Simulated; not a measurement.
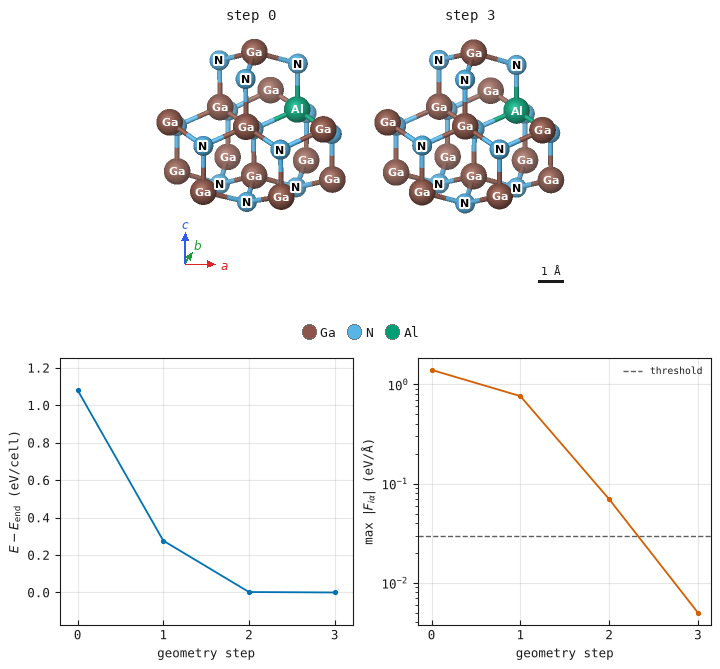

First and last geometry of a relaxation of a defect cell of composition Ga47N48Al, with the history of the run. A ball-and-stick model of the atoms within 4.2 Å of the atom that moves most (axes of the cell of the calculation), seen from a free direction.

The atoms of the start lie slightly off their symmetric places, so part of the fall in energy undoes that.

Computed with DFT, PBEsol, PAW, plane waves. (plane-wave cutoff 420 eV; k-point mesh 1 × 1 × 1; mesh shifted by (0.25, 0.25, 0.25); no spin polarisation; atoms relaxed in a fixed cell; force threshold 0.03 eV/Å; at most 80 steps)

Read the history and describe the run.

Answer. It converged. The largest move is that of an N atom, 0.089 Å along [3 1 0]. By element the largest moves are N 0.089 Å, Ga 0.064 Å, Al 0.049 Å. The cell doesn't change. Near-neighbour distances that change, for instance: Al–N 1.994 → 1.900 Å, Ga–N 2.001 → 1.946 Å, Ga–N 1.905 → 1.959 Å, Al–N 1.934 → 1.899 Å. Bond angles that change, for instance: Ga–N–Ga 113.2° → 108.7°, N–Ga–N 108.1° → 110.9°, Ga–N–Al 108.5° → 111.0°. The energy falls by 1.081 eV per cell of the calculation in 3 geometry steps. Largest force component: 1.4 eV/Å at the start, 0.005 eV/Å at the end.

The PBEsol relaxation behind this (96 atoms in its input) took 4.1 s (wall time) on one NVIDIA GB200 GPU, with 8 threads of Arm Neoverse V2. Command: `dft run in.yaml --threads 8 --pin off --max-ram 118750MiB --runs-dir r --events-out ev --progress --plain --backend cuda --devices 0, --max-vram 170GiB`. The host was shared with other jobs. The program was a development build.
